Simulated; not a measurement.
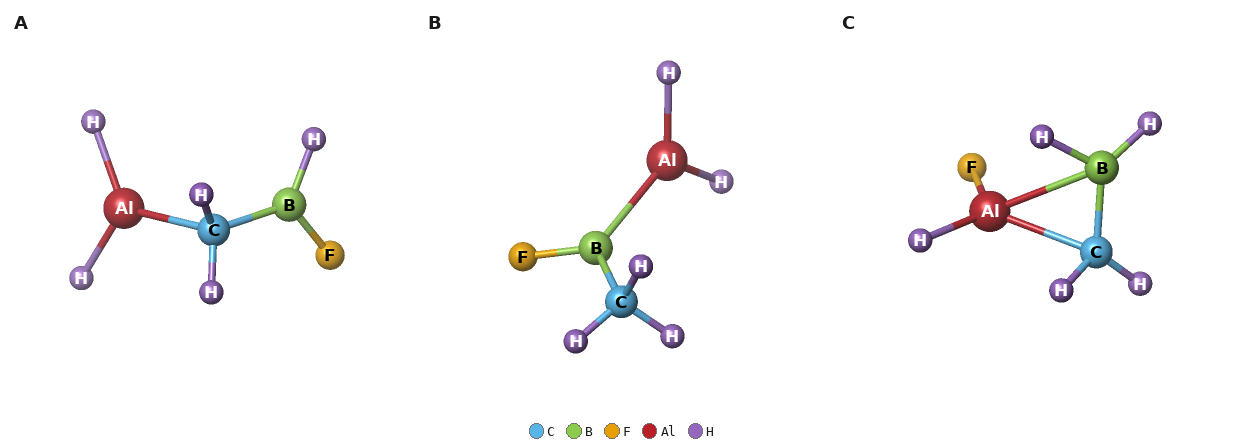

3 stationary structures of one formula. Geometries: PBE0-D4/def2-TZVP. Electronic energies: RHF-CCSD(T) (frozen core)/def2-TZVPP, without zero-point energy. No frequency run is at hand to confirm each as a minimum. Each is one conformer, not always the lowest.

Which structure is the most stable?

Answer. C is lowest; A lies 45.4 kJ/mol above it, B lies 114.2 kJ/mol above it.

Cost: 3 timed runs behind this (CCSD(T)/def2-TZVPP; inputs of 9 atoms) took 55 to 64 s of wall time each, on 2 threads of Arm Neoverse V2. The hosts were shared, and the program was a development build.
